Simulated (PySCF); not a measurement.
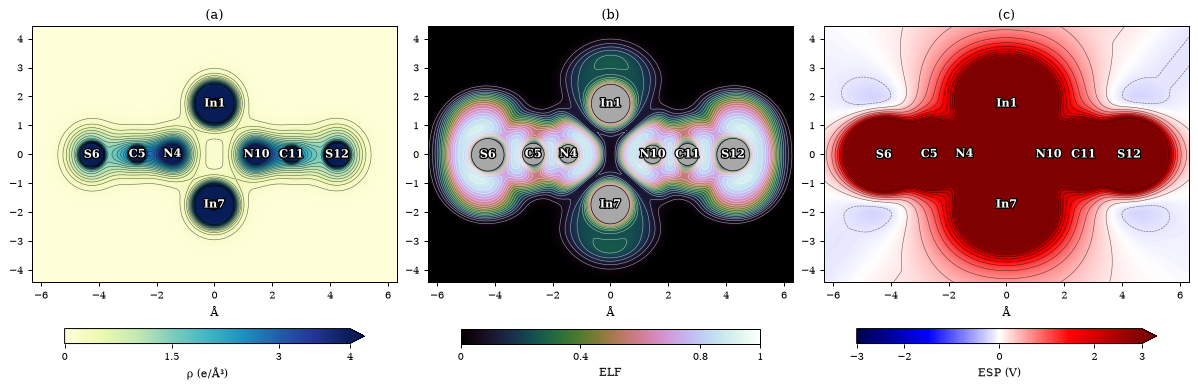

Figure. C$_{2}$H$_{4}$In$_{2}$N$_{2}$S$_{2}$. (a) electron density; (b) electron localisation function; (c) electrostatic potential on the plane of atoms In1, N10 and In7. Grey discs cover the atomic cores in the ELF map.

Geometry: PBE0-D3(BJ)/def2-SVP; core potentials replace the inner electrons of In.

Computed with PySCF, PBE0/def2-SVPD, SCF density, gas phase, scalar-relativistic core potentials on the heavy atoms.

| atom | x (Å) | y (Å) | z (Å) |
| --- | --- | --- | --- |
| In | 0.5420 | 0.9444 | -1.3649 |
| H | -0.6843 | 2.0322 | -1.8479 |
| H | 2.1288 | 0.4997 | -1.8179 |
| N | 0.5508 | 1.0025 | 0.9064 |
| C | 0.9890 | 1.8293 | 1.6747 |
| S | 1.5552 | 2.9027 | 2.6761 |
| In | -0.5169 | -0.9567 | 1.3663 |
| H | 0.7104 | -2.0431 | 1.8495 |
| H | -2.1024 | -0.5062 | 1.8170 |
| N | -0.5226 | -1.0143 | -0.9056 |
| C | -0.9751 | -1.8460 | -1.6603 |
| S | -1.5594 | -2.9275 | -2.6426 |

Read the bonding off the picture.

Answer. The plane passes through In, N, C and S nuclei.
C–N (1.21 Å): ρ is about 3.1 e/Å³ halfway; the ELF peaks at about 0.85 between the atoms: a multiple bond.
C–S (1.57 Å): ρ at the midpoint is about 1.7 e/Å³; the ELF peaks at about 0.90 between the atoms (a covalent bond).
In–N (2.27 Å): ρ is about 0.39 e/Å³ halfway; the ELF peaks at about 0.90 in the valence shell of N, 0.7 Å from its nucleus, and drops to about 0.10 between the two atoms.
The ELF also peaks beside S6 and S12, away from the bonds: lone-pair regions.
The potential has no marked negative region in this plane.

The TDDFT PBE0/def2-SVPD run behind this (12 atoms in its input) needed 4.9 min on one thread of Arm Neoverse V1, with a peak memory of 1.2 GiB. The host was shared with other jobs.
